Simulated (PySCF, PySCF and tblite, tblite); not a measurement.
**C₅H₇NO: a path driven as ring inversion, and NMR exchange**

How fast is ring inversion in C₅H₇NO (`N#C[C@H]1CCOC1`), and when do the exchanging lines merge?

Computed with tblite 0.8.0 (tight binding) and PySCF 2.14.0 (DFT, with response routines of our own); each step states its level. Atoms count from 0 throughout.

### Step 1. The starting structure

14 atoms, charge 0, multiplicity 1; geometry from: force field or distance geometry start.

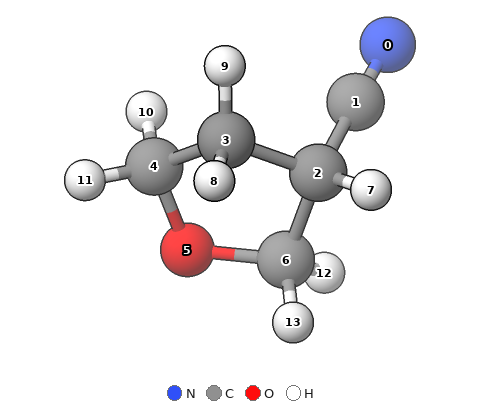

The starting geometry (nitrogen blue, carbon grey, oxygen red, hydrogen white), atoms numbered.

### Step 2. GFN2-xTB relaxation, start minimum

What the job is given:

```
{"job": {"xc": "GFN2-xTB", "basis": "xTB", "kind": "relax"}, "charge": 0, "multiplicity": 1}
N      2.790200    -0.827800    -0.609500
C      1.740100    -0.716300    -0.107600
C      0.450600    -0.588300     0.573300
C      0.031700     0.874300     0.695600
C     -0.620500     1.153300    -0.624600
O     -1.234200    -0.069900    -1.060600
C     -0.675000    -1.148100    -0.293000
H      0.497300    -1.083600     1.545400
H     -0.714700     0.955000     1.498800
H      0.845500     1.557100     0.935300
H      0.117100     1.443600    -1.387700
H     -1.380900     1.937900    -0.566500
H     -0.365900    -1.949600    -0.957400
H     -1.481900    -1.538000     0.336500
```

Run with:

```sh
OMP_NUM_THREADS=1 python ens_run.py task.json out
```

The driver reads the study from task.json and runs its stages one after another.

The log of the run:

```text
step      E/eV     max force
  0    -577.35732    3.227
  1    -577.18664    9.832
  2    -577.43692    0.794
  3    -577.44353    0.315
  4    -577.44965    0.421
  5    -577.45334    0.366
  6    -577.45534    0.143
  7    -577.45640    0.106
  8    -577.45749    0.180
  9    -577.45826    0.147
 10    -577.45874    0.062
 11    -577.45910    0.061
 12    -577.45956    0.139
 13    -577.46012    0.162
 14    -577.46060    0.104
 15    -577.46091    0.043
 16    -577.46117    0.091
 17    -577.46148    0.125
 18    -577.46182    0.103
 19    -577.46212    0.042
 20    -577.46234    0.041
 21    -577.46256    0.084
 22    -577.46280    0.091
 23    -577.46305    0.054
 24    -577.46326    0.053
 25    -577.46345    0.054
 26    -577.46367    0.074
 27    -577.46396    0.069
 28    -577.46432    0.052
 29    -577.46478    0.093
 30    -577.46538    0.128
 31    -577.46617    0.159
 32    -577.46716    0.150
 33    -577.46822    0.080
 34    -577.46919    0.093
 35    -577.47001    0.120
 36    -577.47063    0.099
 37    -577.47092    0.065
 38    -577.47143    0.059
 39    -577.47180    0.053
 40    -577.47218    0.048
 41    -577.47248    0.041
 42    -577.47266    0.026
 43    -577.47276    0.030
 44    -577.47287    0.029
 45    -577.47305    0.040
 46    -577.47333    0.049
 47    -577.47370    0.058
 48    -577.47419    0.067
 49    -577.47494    0.082
 50    -577.47624    0.118
 51    -577.47843    0.177
 52    -577.48108    0.181
 53    -577.48187    0.215
 54    -577.48188    0.270
 55    -577.48513    0.094
 56    -577.48595    0.081
 57    -577.48782    0.095
 58    -577.48867    0.077
 59    -577.48947    0.093
 60    -577.49011    0.068
 61    -577.49066    0.067
 62    -577.49122    0.061
 63    -577.49157    0.110
 64    -577.49199    0.069
 65    -577.49242    0.061
 66    -577.49294    0.103
 67    -577.49327    0.096
 68    -577.49373    0.052
 69    -577.49440    0.065
 70    -577.49489    0.071
 71    -577.49533    0.054
 72    -577.49546    0.086
 73    -577.49580    0.033
 74    -577.49595    0.028
 75    -577.49617    0.025
 76    -577.49634    0.032
 77    -577.49648    0.031
 78    -577.49654    0.024
 79    -577.49658    0.018
 80    -577.49661    0.013
 81    -577.49665    0.015
 82    -577.49667    0.019
 83    -577.49669    0.007
 84    -577.49669    0.010
 85    -577.49670    0.005
 86    -577.49670    0.005
 87    -577.49670    0.004
 88    -577.49671    0.002
```

Hardware: 1 thread of Intel Xeon 6975P-C, shared host.

Relaxing gained 0.139 eV and moved the atoms by 0.47 Å on average (rms).

### Step 3. Relaxed scan, ring torsion 2 driven

What the job is given:

```
{"job": {"xc": "GFN2-xTB", "basis": "xTB", "coordinate": [["t", [3, 4, 5, 6], 1.0]], "kind": "drive"}, "charge": 0, "multiplicity": 1}
N      2.819423    -1.149768    -0.094323
C      1.751013    -0.902743     0.228415
C      0.403217    -0.571469     0.611156
C      0.162117     0.955776     0.598305
C     -0.840024     1.131406    -0.552166
O     -1.564336    -0.076379    -0.605438
C     -0.623606    -1.103338    -0.426643
H      0.210697    -0.992926     1.601231
H     -0.277629     1.274913     1.542125
H      1.079096     1.517486     0.428627
H     -0.306524     1.296299    -1.500119
H     -1.550728     1.941229    -0.391143
H     -0.111106    -1.326797    -1.375091
H     -1.152287    -1.994162    -0.087103
```

The log of the run:

```text
point  coordinate     E/eV
  0    -28.500     -577.45779
  1    -14.400     -577.39534
  2     -0.000     -577.37022
  3     14.000     -577.45354
  4     28.000     -577.46483
  5     41.800     -577.48442
```

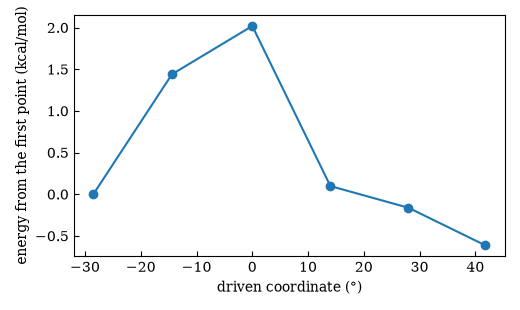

Energy along the scan.

### Step 4. Nudged elastic band, leg 1

The job, as its differences from that of step 3:

```diff
@@ -1,2 +1,2 @@
-{"job": {"xc": "GFN2-xTB", "basis": "xTB", "coordinate": [["t", [3, 4, 5, 6], 1.0]], "kind": "drive"}, "charge": 0, "multiplicity": 1}
+{"job": {"xc": "GFN2-xTB", "basis": "xTB", "kind": "neb"}, "charge": 0, "multiplicity": 1}
 N      2.819423    -1.149768    -0.094323
```

The log of the run:

```text
image   E - E0 / eV
  0       0.0000
  1       0.1219
  2       0.0720
  3       0.0436
  4       0.0379
  5       0.0191
  6       0.0117
```

Hardware: 1 thread of Intel Xeon 6975P-C, shared host.

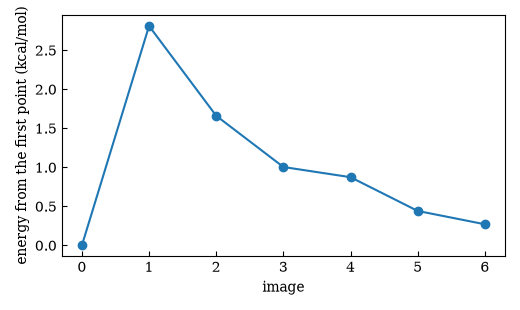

Energy along the band.

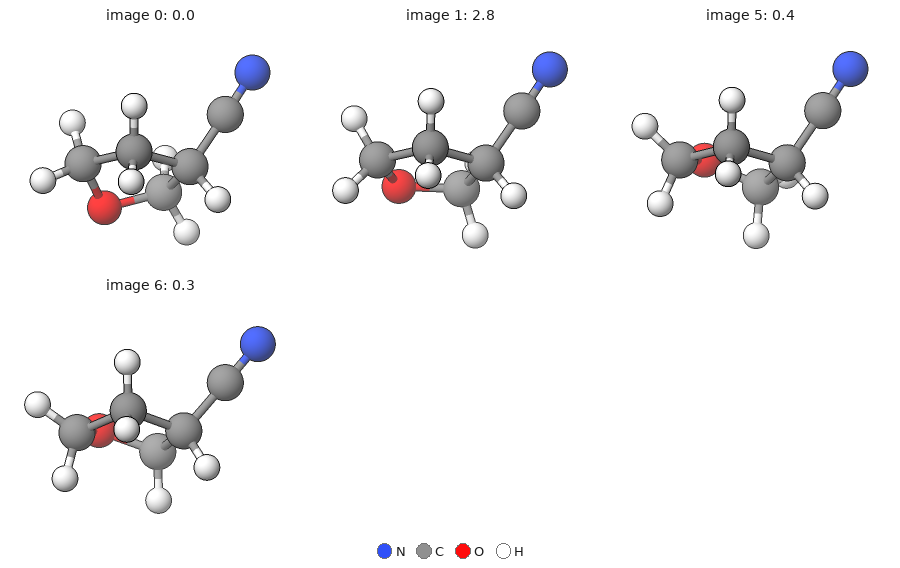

Images along the band, with energies in kcal/mol.

### Step 5. Saddle search, leg 1

What the job is given:

```
{"job": {"xc": "GFN2-xTB", "basis": "xTB", "kind": "saddle"}, "charge": 0, "multiplicity": 1}
N      2.834085    -1.159675    -0.070408
C      1.759473    -0.906191     0.224221
C      0.403252    -0.575239     0.589703
C      0.174293     0.949021     0.567575
C     -0.846456     1.179543    -0.555727
O     -1.298408    -0.074146    -1.029616
C     -0.600619    -1.144586    -0.437897
H      0.215877    -0.988208     1.584804
H     -0.211876     1.290850     1.526584
H      1.104026     1.480251     0.364258
H     -0.402808     1.734519    -1.391449
H     -1.719661     1.737277    -0.198561
H     -0.083082    -1.716248    -1.219992
H     -1.328095    -1.807167     0.046506
```

The log of the run:

```text
step      E/eV     max force
  0    -577.37479   0.0313
  1    -577.37926   0.1265
  2    -577.37421   0.0227
  3    -577.37807   0.0332
  4    -577.38336   0.0409
  5    -577.38948   0.0454
  6    -577.39649   0.0327
  7    -577.40686   0.0735
  8    -577.40063   0.0274
  9    -577.40661   0.0351
 10    -577.41275   0.0396
 11    -577.41895   0.0323
 12    -577.42737   0.0596
 13    -577.43529   0.0719
 14    -577.44227   0.0806
 15    -577.44758   0.1091
 16    -577.45103   0.0732
 17    -577.45154   0.1409
 18    -577.45179   0.0457
 19    -577.45214   0.0403
 20    -577.45220   0.0167
 21    -577.45219   0.0042
lowest wavenumbers (cm-1): -65.5 106.4 174.5 261.0 448.5 532.5
```

Point group C1; 1 imaginary mode, 66i cm⁻¹, carried by C4, O5, H10, H11. Steps downhill from it reached both ends.

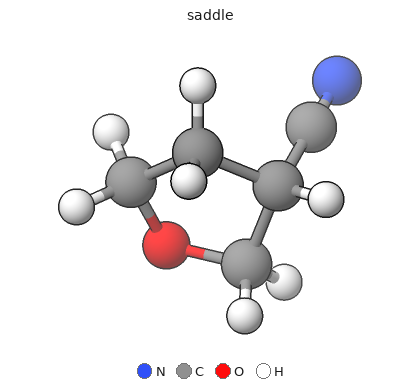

The saddle point.

### Step 6. DFT refinement, start: B3LYP-D3(BJ)/def2-SVP

What the job is given:

```
{"job": {"xc": "B3LYP", "basis": "def2-SVP", "kind": "refine"}, "charge": 0, "multiplicity": 1}
N      2.819423    -1.149768    -0.094323
C      1.751013    -0.902743     0.228415
C      0.403217    -0.571469     0.611156
C      0.162117     0.955776     0.598305
C     -0.840024     1.131406    -0.552166
O     -1.564336    -0.076379    -0.605438
C     -0.623606    -1.103338    -0.426643
H      0.210697    -0.992926     1.601231
H     -0.277629     1.274913     1.542125
H      1.079096     1.517486     0.428627
H     -0.306524     1.296299    -1.500119
H     -1.550728     1.941229    -0.391143
H     -0.111106    -1.326797    -1.375091
H     -1.152287    -1.994162    -0.087103
```

The log of the run:

```text
step      E/eV     max force
  0     -8829.13189   2.0695
  1     -8829.18028   0.5683
  2     -8829.18475   0.3862
  3     -8829.18593   0.1051
  4     -8829.18648   0.0711
  5     -8829.18709   0.3228
  6     -8829.18761   0.1149
  7     -8829.18791   0.0493
  8     -8829.18813   0.0958
  9     -8829.18829   0.0230
 10     -8829.18833   0.0139
```

It took 82 s on 1 thread of Intel Xeon 6975P-C, shared host; peak memory 0.57 GiB.

Relaxing gained 0.056 eV and moved the atoms by 0.21 Å on average (rms).

DFT refinement, saddle of leg 1: B3LYP-D3(BJ)/def2-SVP:

What the job is given:

```
{"job": {"xc": "B3LYP", "basis": "def2-SVP", "kind": "refine"}, "charge": 0, "multiplicity": 1}
N      2.760799    -0.830756    -0.568326
C      1.743416    -0.733622    -0.057061
C      0.458648    -0.598672     0.586695
C      0.051515     0.879157     0.698454
C     -0.654268     1.141371    -0.639714
O     -0.982365    -0.116948    -1.212619
C     -0.665183    -1.147481    -0.310113
H      0.497914    -1.103617     1.554923
H     -0.639260     1.005090     1.532715
H      0.905758     1.537427     0.845309
H     -0.000750     1.664745    -1.346050
H     -1.568501     1.730849    -0.506566
H     -0.369947    -2.025657    -0.888902
H     -1.537775    -1.401888     0.311255
```

The log of the run:

```text
step      E/eV     max force
  0     -8829.10189   2.0702
  1     -8829.14874   0.5387
  2     -8829.14949   0.1460
  3     -8829.14593   0.2492
  4     -8829.15000   0.0499
  5     -8829.14994   0.0214
  6     -8829.14830   0.0896
  7     -8829.14945   0.0208
  8     -8829.14870   0.0418
  9     -8829.14803   0.1070
 10     -8829.14851   0.0149
 11     -8829.14814   0.0260
 12     -8829.14781   0.0400
 13     -8829.14763   0.0632
 14     -8829.14769   0.0461
 15     -8829.14641   0.1693
 16     -8829.14759   0.0203
 17     -8829.14740   0.0209
 18     -8829.14719   0.0293
 19     -8829.14722   0.0242
 20     -8829.14720   0.0191
 21     -8829.14720   0.0130
```

Wall time 2.7 min (1 thread of Intel Xeon 6975P-C, shared host); peak memory 0.61 GiB.

The energy fell by 0.045 eV, and the atoms moved 0.20 Å (root mean square).

**DFT refinement, end: B3LYP-D3(BJ)/def2-SVP**

What the job is given:

```
{"job": {"xc": "B3LYP", "basis": "def2-SVP", "kind": "refine"}, "charge": 0, "multiplicity": 1}
N      2.842557    -1.302126     0.141368
C      1.764242    -0.977631     0.337424
C      0.405183    -0.560100     0.570940
C      0.263911     0.975037     0.478310
C     -0.921345     1.144681    -0.481909
O     -0.863242     0.033218    -1.345502
C     -0.543679    -1.076391    -0.547673
H      0.093403    -0.940555     1.547547
H      0.081014     1.433461     1.447431
H      1.165146     1.410585     0.045562
H     -0.863761     2.045204    -1.092127
H     -1.869212     1.143145     0.077874
H     -0.080785    -1.830168    -1.187146
H     -1.451634    -1.498154    -0.091560
```

The log of the run:

```text
step      E/eV     max force
  0     -8829.10527   2.0767
  1     -8829.15455   0.4986
  2     -8829.15755   0.4308
  3     -8829.15891   0.0871
  4     -8829.15976   0.0587
  5     -8829.16063   0.2632
  6     -8829.16132   0.2009
  7     -8829.16234   0.0412
  8     -8829.16282   0.1183
  9     -8829.16355   0.0294
 10     -8829.16414   0.0355
 11     -8829.16474   0.1290
 12     -8829.16555   0.0945
 13     -8829.16662   0.1061
 14     -8829.16751   0.1265
 15     -8829.16945   0.0766
 16     -8829.16973   0.2608
 17     -8829.16921   0.5962
 18     -8829.17085   0.4870
 19     -8829.17051   0.3039
 20     -8829.17225   0.4605
 21     -8829.17351   0.2236
 22     -8829.17541   0.1100
 23     -8829.17599   0.1220
 24     -8829.17696   0.0698
```

Wall time 3.1 min (1 thread of Intel Xeon 6975P-C, shared host); peak memory 0.57 GiB.

**What went wrong.** The run ended before it met its thresholds. Numbers from the part that failed are no properties of the molecule.

### Step 7. Shieldings, start: revPBE/pcSseg-1

What the job is given:

```
{"job": {"kind": "nmr", "xc": "revPBE", "basis": "pcSseg-1", "pop": false}, "charge": 0, "multiplicity": 1}
N      2.819423    -1.149768    -0.094323
C      1.751013    -0.902743     0.228415
C      0.403217    -0.571469     0.611156
C      0.162117     0.955776     0.598305
C     -0.840024     1.131406    -0.552166
O     -1.564336    -0.076379    -0.605438
C     -0.623606    -1.103338    -0.426643
H      0.210697    -0.992926     1.601231
H     -0.277629     1.274913     1.542125
H      1.079096     1.517486     0.428627
H     -0.306524     1.296299    -1.500119
H     -1.550728     1.941229    -0.391143
H     -0.111106    -1.326797    -1.375091
H     -1.152287    -1.994162    -0.087103
```

The log of the run:

```text
coarse grid: 11920 points
cycle   1  E = -324.3932981108  dE =  8.484e-01  |g| = 6.984e-01  |ddm| = 3.452e+00
cycle   2  E = -323.9892988443  dE =  4.040e-01  |g| = 1.555e+00  |ddm| = 2.449e+00
cycle   3  E = -324.4674198652  dE = -4.781e-01  |g| = 3.501e-01  |ddm| = 1.873e+00
cycle   4  E = -324.4918352508  dE = -2.442e-02  |g| = 1.382e-01  |ddm| = 3.123e-01
cycle   5  E = -324.4955340545  dE = -3.699e-03  |g| = 3.832e-02  |ddm| = 1.325e-01
cycle   6  E = -324.4958192672  dE = -2.852e-04  |g| = 1.197e-02  |ddm| = 3.916e-02
cycle   7  E = -324.4958488774  dE = -2.961e-05  |g| = 2.751e-03  |ddm| = 1.127e-02
cycle   8  E = -324.4958507166  dE = -1.839e-06  |g| = 4.574e-04  |ddm| = 3.039e-03
final grid: 115848 points
cycle   9  E = -324.5592221699  dE = -2.169e-05  |g| = 1.978e-02  |ddm| = 4.312e-02
cycle  10  E = -324.5590175667  dE =  2.046e-04  |g| = 3.893e-02  |ddm| = 4.151e-02
cycle  11  E = -324.5592942342  dE = -2.767e-04  |g| = 2.955e-03  |ddm| = 2.987e-02
cycle  12  E = -324.5592961755  dE = -1.941e-06  |g| = 6.117e-04  |ddm| = 3.439e-03
cycle  13  E = -324.5592962217  dE = -4.621e-08  |g| = 4.025e-04  |ddm| = 6.074e-04
cycle  14  E = -324.5592962542  dE = -3.245e-08  |g| = 1.184e-04  |ddm| = 3.246e-04
cycle  15  E = -324.5592962572  dE = -3.083e-09  |g| = 1.910e-05  |ddm| = 1.239e-04
cycle  16  E = -324.5592962573  dE = -8.856e-11  |g| = 4.634e-06  |ddm| = 2.510e-05
converged SCF energy = -324.5592962573

GIAO shielding tensors (ppm)
atom      isotropic    diamagn.    paramagn.     s11        s22        s33       span
  0 N      -25.165     341.220    -366.385   -185.671   -176.345    286.520    472.191
  1 C       61.800     259.631    -197.832    -56.920    -49.828    292.147    349.067
  2 C      154.239     251.001     -96.762    127.956    164.586    170.177     42.221
  3 C      144.532     248.552    -104.020    111.652    155.637    166.307     54.655
  4 C      108.398     246.029    -137.632     64.433     98.083    162.677     98.244
  5 O      244.567     394.858    -150.290    170.381    227.608    335.713    165.332
  6 C      103.496     244.793    -141.297     60.018     96.327    154.143     94.125
  7 H       28.920      29.816      -0.896     25.151     26.426     35.182     10.031
  8 H       29.528      30.362      -0.834     24.595     27.785     36.204     11.609
  9 H       29.610      30.583      -0.973     25.679     28.234     34.917      9.238
 10 H       27.898      29.834      -1.936     22.952     27.149     33.594     10.643
 11 H       27.409      28.705      -1.295     23.230     26.035     32.963      9.732
 12 H       27.820      29.711      -1.891     22.637     28.185     32.638     10.001
 13 H       27.164      28.776      -1.612     23.099     26.527     31.865      8.766
```

Wall time 17 s (1 thread of Intel Xeon 6975P-C, shared host); peak memory 0.51 GiB.

This run: HOMO -6.31 eV, LUMO -0.39 eV; dipole 3.01 D.

### Step 8. Shieldings, saddle of leg 1: revPBE/pcSseg-1

What the job is given:

```
{"job": {"kind": "nmr", "xc": "revPBE", "basis": "pcSseg-1", "pop": false}, "charge": 0, "multiplicity": 1}
N      2.760799    -0.830756    -0.568326
C      1.743416    -0.733622    -0.057061
C      0.458648    -0.598672     0.586695
C      0.051515     0.879157     0.698454
C     -0.654268     1.141371    -0.639714
O     -0.982365    -0.116948    -1.212619
C     -0.665183    -1.147481    -0.310113
H      0.497914    -1.103617     1.554923
H     -0.639260     1.005090     1.532715
H      0.905758     1.537427     0.845309
H     -0.000750     1.664745    -1.346050
H     -1.568501     1.730849    -0.506566
H     -0.369947    -2.025657    -0.888902
H     -1.537775    -1.401888     0.311255
```

The log of the run:

```text
coarse grid: 11920 points
cycle   1  E = -324.3884865916  dE =  8.508e-01  |g| = 7.098e-01  |ddm| = 3.416e+00
cycle   2  E = -323.9567034939  dE =  4.318e-01  |g| = 1.593e+00  |ddm| = 2.472e+00
cycle   3  E = -324.4672411971  dE = -5.105e-01  |g| = 3.438e-01  |ddm| = 1.911e+00
cycle   4  E = -324.4900797701  dE = -2.284e-02  |g| = 1.482e-01  |ddm| = 3.157e-01
cycle   5  E = -324.4943030224  dE = -4.223e-03  |g| = 4.131e-02  |ddm| = 1.388e-01
cycle   6  E = -324.4946282599  dE = -3.252e-04  |g| = 1.322e-02  |ddm| = 4.019e-02
cycle   7  E = -324.4946650181  dE = -3.676e-05  |g| = 2.480e-03  |ddm| = 1.201e-02
cycle   8  E = -324.4946665115  dE = -1.493e-06  |g| = 5.341e-04  |ddm| = 3.144e-03
final grid: 115848 points
cycle   9  E = -324.5577727741  dE = -2.018e-05  |g| = 1.987e-02  |ddm| = 3.915e-02
cycle  10  E = -324.5575746131  dE =  1.982e-04  |g| = 3.848e-02  |ddm| = 3.949e-02
cycle  11  E = -324.5578458130  dE = -2.712e-04  |g| = 3.100e-03  |ddm| = 2.787e-02
cycle  12  E = -324.5578480021  dE = -2.189e-06  |g| = 5.554e-04  |ddm| = 3.623e-03
cycle  13  E = -324.5578480349  dE = -3.280e-08  |g| = 3.940e-04  |ddm| = 5.884e-04
cycle  14  E = -324.5578480658  dE = -3.090e-08  |g| = 1.182e-04  |ddm| = 3.114e-04
cycle  15  E = -324.5578480688  dE = -2.999e-09  |g| = 2.236e-05  |ddm| = 1.264e-04
cycle  16  E = -324.5578480689  dE = -1.266e-10  |g| = 4.280e-06  |ddm| = 2.856e-05
converged SCF energy = -324.5578480689

GIAO shielding tensors (ppm)
atom      isotropic    diamagn.    paramagn.     s11        s22        s33       span
  0 N      -25.447     341.560    -367.007   -196.203   -168.451    288.314    484.517
  1 C       61.634     259.801    -198.168    -60.128    -46.609    291.637    351.765
  2 C      150.674     250.908    -100.233    134.244    156.831    160.949     26.704
  3 C      146.367     248.840    -102.473    117.676    152.829    168.597     50.922
  4 C      109.585     243.930    -134.345     64.174     97.598    166.983    102.809
  5 O      269.542     395.175    -125.633    173.730    256.265    378.630    204.900
  6 C      103.499     244.080    -140.581     63.659     99.215    147.623     83.965
  7 H       28.889      29.642      -0.753     24.262     27.444     34.962     10.699
  8 H       29.536      30.715      -1.180     24.667     27.635     36.306     11.640
  9 H       29.484      30.316      -0.832     26.037     27.444     34.971      8.934
 10 H       27.165      29.442      -2.276     22.915     25.731     32.851      9.937
 11 H       27.372      28.479      -1.108     22.895     26.327     32.893      9.999
 12 H       27.138      28.856      -1.718     23.447     26.015     31.953      8.507
 13 H       27.635      29.531      -1.896     22.490     26.450     33.965     11.475
```

Wall time 18 s (1 thread of Intel Xeon 6975P-C, shared host); peak memory 0.57 GiB.

This run: HOMO -5.97 eV, LUMO -0.44 eV; dipole 4.09 D.

(Continued in part 2 of 2.)
